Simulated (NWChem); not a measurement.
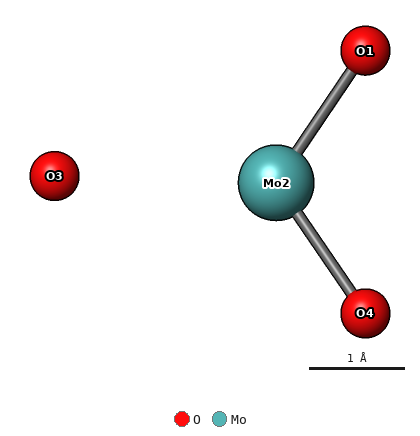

**Figure 1.** The input geometry (ball-and-stick view, seen at a tilt; atoms are numbered from 1 in the order of the input). Sticks mark near contacts. Bond lengths as drawn: Mo–O 1.69 Å.

**MoO3: single-point calculation**

System: MoO3.
Method: CCSD/def2-SVPD, RHF, core potentials def2-SVPD (NWChem 7.3.0).

A bond length was changed on purpose from its optimised value. The run did not end well.

The input
```
start calc
title "MoO3 ccsd"
memory total 2200 mb
charge 0

geometry units angstrom noautosym nocenter noautoz
  load format xyz calc.xyz
end

basis spherical bse
  * library def2-SVPD
end

ecp bse
  Mo library def2-SVPD
end

scf
  thresh 1e-08
  maxiter 80
  noprint "final vectors analysis"
end

ccsd
  freeze core 3
  maxiter 60
end

task ccsd energy
```

File calc.xyz
```
4
MoO3 ccsd
O     -2.284080     0.067080     1.031220
Mo    -1.454180    -0.119620    -0.431580
O      1.507000    -0.607600     0.088800
O     -1.661280     1.250480    -1.402680
```

Machine: 1 thread of Intel Xeon (Sapphire Rapids), 16 GiB of memory available, shared host.

Launch command:
```bash
nwchem calc.nw > calc.out
```

Output
```
Northwest Computational Chemistry Package (NWChem) 7.3.0
             --------------------------------------------------------

           Job information
           ---------------

    nwchem branch   = 7.3.0
    use scalapack   = T
    input           = calc.nw
    prefix          = calc.
    data base       = ./calc.db
    status          = startup
    nproc           =        1

           Memory information
           ------------------

    heap     =     72089596 doubles =      550.0 Mbytes
    stack    =     72089601 doubles =      550.0 Mbytes
    global   =    144179200 doubles =     1100.0 Mbytes (distinct from heap & stack)
    total    =    288358397 doubles =     2200.0 Mbytes
    verify   = yes
    hardfail = no

           Directory information
           ---------------------

  0 permanent = .
  0 scratch   = .

                                NWChem Input Module
                                -------------------

                                     MoO3 ccsd
                                     ---------

 Scaling coordinates for geometry "geometry" by  1.889725989
 (inverse scale =  0.529177249)

                             Geometry "geometry" -> ""
                             -------------------------

 Output coordinates in angstroms (scale by  1.889725989 to convert to a.u.)

  No.       Tag          Charge          X              Y              Z
 ---- ---------------- ---------- -------------- -------------- --------------
    1 O                    8.0000    -2.28408000     0.06708000     1.03122000
    2 Mo                  42.0000    -1.45418000    -0.11962000    -0.43158000
    3 O                    8.0000     1.50700000    -0.60760000     0.08880000
    4 O                    8.0000    -1.66128000     1.25048000    -1.40268000

      Atomic Mass
      -----------

      O                 15.994910
      Mo                97.905500

 Effective nuclear repulsion energy (a.u.)     297.8123752534

            Nuclear Dipole moment (a.u.)
            ----------------------------
        X                 Y               Z
 ---------------- ---------------- ----------------
  -152.2787310912     1.2389799472   -38.5270531538

            XYZ format geometry
            -------------------
     4
 geometry
 O                    -2.28408000     0.06708000     1.03122000
 Mo                   -1.45418000    -0.11962000    -0.43158000
 O                     1.50700000    -0.60760000     0.08880000
 O                    -1.66128000     1.25048000    -1.40268000

 ==============================================================================
                                internuclear distances
 ------------------------------------------------------------------------------
       center one      |      center two      | atomic units |  angstroms
 ------------------------------------------------------------------------------
    2 Mo               |   1 O                |     3.19770  |     1.69215
    4 O                |   2 Mo               |     3.19755  |     1.69207
 ------------------------------------------------------------------------------
                         number of included internuclear distances:          2
 ==============================================================================

 ==============================================================================
                                 internuclear angles
 ------------------------------------------------------------------------------
        center 1       |       center 2       |       center 3       |  degrees
 ------------------------------------------------------------------------------
    1 O                |   2 Mo               |   4 O                |   110.29
 ------------------------------------------------------------------------------
                            number of included internuclear angles:          1
 ==============================================================================

 Summary of "ao basis" -> "" (spherical)
 ------------------------------------------------------------------------------
       Tag                 Description            Shells   Functions and Types
 ---------------- ------------------------------  ------  ---------------------
 *                         def2-SVPD                  on all atoms

                 ECP       "ecp basis" -> "" (cartesian)
                -----
  [basis functions not shown]

                      Basis "ao basis" -> "ao basis" (spherical)
                      -----
  [basis functions not shown]

 Summary of "ao basis" -> "ao basis" (spherical)
 ------------------------------------------------------------------------------
       Tag                 Description            Shells   Functions and Types
 ---------------- ------------------------------  ------  ---------------------
 O                         def2-SVPD                 9       23   4s3p2d
 Mo                        def2-SVPD                12       34   5s4p2d1f

                                 NWChem SCF Module
                                 -----------------

                                     MoO3 ccsd

  ao basis        = "ao basis"
  functions       =   103
  atoms           =     4
  closed shells   =    19
  open shells     =     0
  charge          =   0.00
  wavefunction    = RHF
  input vectors   = atomic
  output vectors  = ./calc.movecs
  use symmetry    = F
  symmetry adapt  = F

 Summary of "ao basis" -> "ao basis" (spherical)
 ------------------------------------------------------------------------------
       Tag                 Description            Shells   Functions and Types
 ---------------- ------------------------------  ------  ---------------------
 O                         def2-SVPD                 9       23   4s3p2d
 Mo                        def2-SVPD                12       34   5s4p2d1f

 Forming initial guess at       0.1s

      Superposition of Atomic Density Guess
      -------------------------------------

 Sum of atomic energies:        -301.37578334

      Non-variational initial energy
      ------------------------------

 Total energy =    -290.702892
 1-e energy   =    -659.825538
 2-e energy   =     250.330744
 HOMO         =      -0.388693
 LUMO         =      -0.165203

 Starting SCF solution at       0.5s

 ----------------------------------------------
         Quadratically convergent ROHF

 Convergence threshold     :          1.000E-08
 Maximum no. of iterations :           80
 Final Fock-matrix accuracy:          1.000E-10
 ----------------------------------------------

              iter       energy          gnorm     gmax       time
             ----- ------------------- --------- --------- --------
                 1     -290.2809637157  3.89D+00  1.03D+00      1.3
                 2     -291.3488424334  1.11D+00  2.99D-01      2.1
  ga_iter_lsolve: convergence stagnant ... aborting solve
                 3     -291.4086811334  1.36D+00  5.33D-01      8.6
                 4     -291.4909692443  4.34D-01  2.09D-01      9.4
                 5     -291.5451408593  5.97D-01  1.77D-01     11.0
                 6     -291.6036007903  5.85D-01  2.44D-01     11.8
                 7     -291.6374451195  1.91D-01  3.08D-02     12.6
                 8     -291.6456991299  2.91D-02  7.11D-03     17.8
  ga_iter_lsolve: convergence stagnant ... aborting solve

 Disabled NR: increased maxiter to  90

                 9     -291.6458643509  2.96D-02  7.28D-03     21.7
                10     -291.6460684094  3.27D-02  8.47D-03     23.3
                11     -291.6462768882  3.94D-02  1.45D-02     24.9
                12     -291.6465263709  4.79D-02  1.41D-02     26.4
                13     -291.6472155479  4.82D-02  9.50D-03     28.0
                14     -291.6475650994  3.38D-02  5.81D-03     29.6
                15     -291.6477427690  3.04D-02  6.48D-03     31.2
                16     -291.6479052468  3.54D-02  6.24D-03     32.8
                17     -291.6480525461  2.12D-02  7.05D-03     33.6
                18     -291.6481833666  2.81D-02  4.86D-03     35.2
                19     -291.6482892281  2.82D-02  5.57D-03     36.8
                20     -291.6484256058  3.47D-02  5.56D-03     38.4
                21     -291.6487838478  5.64D-02  9.07D-03     40.0
                22     -291.6492306191  5.26D-02  8.82D-03     41.6
                23     -291.6494977361  4.00D-02  7.62D-03     42.4
                24     -291.6496492370  1.41D-02  2.84D-03     43.2
                25     -291.6496747815  9.92D-03  2.25D-03     44.8
                26     -291.6496860887  8.20D-03  2.03D-03     45.6
                27     -291.6497029212  1.07D-02  2.06D-03     47.2
                28     -291.6497411194  1.50D-02  3.21D-03     48.9
                29     -291.6497721331  1.44D-02  3.74D-03     50.4
                30     -291.6497929011  8.97D-03  2.00D-03     51.3
                31     -291.6498049065  7.90D-03  1.49D-03     52.9
                32     -291.6498153761  6.53D-03  1.24D-03     54.5
                33     -291.6498206459  6.32D-03  1.56D-03     56.1
                34     -291.6498265792  6.70D-03  1.65D-03     57.7
                35     -291.6498349082  7.25D-03  1.59D-03     59.3
                36     -291.6498422774  7.04D-03  1.22D-03     60.9
                37     -291.6498511612  9.33D-03  1.73D-03     62.5
                38     -291.6498702039  1.34D-02  2.94D-03     64.1
                39     -291.6498949723  8.71D-03  1.36D-03     65.7
                40     -291.6499031213  5.76D-03  1.58D-03     67.3
                41     -291.6499060544  4.28D-03  7.75D-04     68.1
                42     -291.6499069946  2.49D-03  4.78D-04     69.0
                43     -291.6499073870  7.33D-04  1.49D-04     69.8
                44     -291.6499074696  7.14D-04  2.27D-04     71.4
                45     -291.6499075412  4.19D-04  9.62D-05     72.2
                46     -291.6499075849  5.48D-04  1.08D-04     73.8
                47     -291.6499076432  5.91D-04  9.43D-05     75.4
                48     -291.6499076813  5.11D-04  7.88D-05     77.2
                49     -291.6499077214  4.60D-04  9.42D-05     78.8
                50     -291.6499077504  3.58D-04  1.07D-04     80.4
                51     -291.6499077623  2.86D-04  6.30D-05     82.0
                52     -291.6499077705  2.23D-04  7.09D-05     82.8
                53     -291.6499077766  1.34D-04  2.32D-05     84.4
                54     -291.6499077778  6.05D-05  9.87D-06     85.9
                55     -291.6499077781  3.86D-05  6.69D-06     87.6
                56     -291.6499077782  2.98D-05  6.84D-06     89.4
                57     -291.6499077785  4.39D-05  9.88D-06     91.8
                58     -291.6499077790  6.70D-05  1.19D-05     94.2
                59     -291.6499077802  1.25D-04  2.74D-05     95.8
                60     -291.6499077820  1.04D-04  2.07D-05     97.4
                61     -291.6499077831  6.79D-05  1.67D-05     98.9
                62     -291.6499077833  3.22D-05  5.04D-06     99.7
                63     -291.6499077834  1.32D-05  3.38D-06    101.5
                64     -291.6499077834  1.15D-05  1.90D-06    103.1
                65     -291.6499077834  9.41D-06  2.22D-06    104.6
                66     -291.6499077835  6.82D-06  1.07D-06    105.4
                67     -291.6499077835  7.53D-06  1.84D-06    107.0
                68     -291.6499077835  6.26D-06  1.01D-06    109.4
                69     -291.6499077835  5.62D-06  9.94D-07    111.0
                70     -291.6499077835  5.30D-06  8.86D-07    112.6
                71     -291.6499077835  3.92D-06  9.72D-07    114.1
                72     -291.6499077835  2.78D-06  5.63D-07    115.8
                73     -291.6499077835  1.85D-06  4.11D-07    117.4
                74     -291.6499077835  8.55D-07  1.32D-07    118.2
                75     -291.6499077835  6.63D-07  1.19D-07    119.7
                76     -291.6499077835  4.96D-07  1.11D-07    120.5
                77     -291.6499077835  5.06D-07  8.12D-08    122.1
                78     -291.6499077835  4.65D-07  1.34D-07    123.7
                79     -291.6499077835  6.83D-07  1.63D-07    126.1
                80     -291.6499077835  8.46D-07  2.39D-07    127.7
                81     -291.6499077835  7.73D-07  1.12D-07    129.3
                82     -291.6499077835  1.02D-06  3.64D-07    130.9
                83     -291.6499077835  6.20D-07  1.25D-07    132.5
                84     -291.6499077835  5.31D-07  1.40D-07    134.1
                85     -291.6499077835  4.01D-07  9.03D-08    135.7
                86     -291.6499077835  5.21D-07  1.66D-07    137.3
                87     -291.6499077835  5.63D-07  1.37D-07    139.8
                88     -291.6499077835  5.54D-07  1.53D-07    141.4
                89     -291.6499077835  5.04D-07  1.11D-07    143.0
                90     -291.6499077835  4.84D-07  1.32D-07    143.8

      Calculation failed to converge
      ------------------------------

       Final RHF  results
       ------------------

         Total SCF energy =   -291.649907783493
      One-electron energy =   -662.034733664892
      Two-electron energy =    251.592923651293
 Nuclear repulsion energy =    118.791902230107

        Time for solution =    143.4s

             Final eigenvalues
             -----------------

              1
    1  -20.7736
    2  -20.5587
    3  -20.5586
    4   -3.1470
    5   -2.0182
    6   -1.9996
    7   -1.9654
    8   -1.3021
    9   -1.1974
   10   -1.1817
   11   -0.6512
   12   -0.6474
   13   -0.5723
   14   -0.5660
   15   -0.5185
   16   -0.5070
   17   -0.4724
   18   -0.4487
   19   -0.3385
   20   -0.0873
   21   -0.0336
   22    0.0383
   23    0.0604
   24    0.0857
   25    0.0914
   26    0.0977
   27    0.0989
   28    0.1229
   29    0.1643

 center of mass
 --------------
 x =  -2.34934407 y =  -0.00460753 z =  -0.60588202

 moments of inertia (a.u.)
 ------------------
         300.800561942595         120.473114424853         -17.967704048771
         120.473114424853         704.595215379922          81.676059715912
         -17.967704048771          81.676059715912         635.115624280857

  Mulliken analysis of the total density
  --------------------------------------

    Atom       Charge   Shell Charges
 -----------   ------   -------------------------------------------------------
    1 O    8     8.97   1.99  1.10  0.83  0.08  2.71  1.98  0.25  0.01  0.02
    2 Mo  14    12.00  -0.39  1.58  0.84  0.16  0.01  5.97  0.08 -0.11 -0.01  3.50  0.30  0.08
    3 O    8     8.05   1.99  1.21  0.79  0.01  2.47  1.48  0.10  0.00  0.01
    4 O    8     8.97   1.99  1.10  0.83  0.08  2.71  1.98  0.25  0.01  0.02

       Multipole analysis of the density wrt the origin
       ------------------------------------------------

     L   x y z        total         open         nuclear
     -   - - -        -----         ----         -------
     0   0 0 0      0.000000      0.000000     38.000000

     1   1 0 0      1.546164      0.000000    -75.334682
     1   0 1 0     -2.340941      0.000000      7.568353
     1   0 0 1     -0.742959      0.000000    -15.691151

     2   2 0 0    -36.473727      0.000000    398.489089
     2   1 1 0      5.446119      0.000000    -81.187602
     2   1 0 1      2.263608      0.000000     34.481286
     2   0 2 0    -27.431396      0.000000     56.063378
     2   0 1 1      5.069911      0.000000    -47.094029
     2   0 0 2    -31.934801      0.000000     96.126440

 ------------------------------------------------------------------------
 ccsd energy failed                                                                                 0
 ------------------------------------------------------------------------
 ------------------------------------------------------------------------
  current input line :
    29: task ccsd energy
 ------------------------------------------------------------------------
 ------------------------------------------------------------------------
 This type of error is most commonly associated with calculations not reaching convergence criteria
 ------------------------------------------------------------------------

0:ccsd energy failed:Received an Error in Communication
  Errorcode: -1
```

What the run reported

- outcome: not converged
- basis functions: 103
- wall time: 2.4 min
- peak memory: 0.099 GiB

What went wrong

The run did not converge. Its last values aren't those of a finished run. Notes on the run: ccsd energy failed.
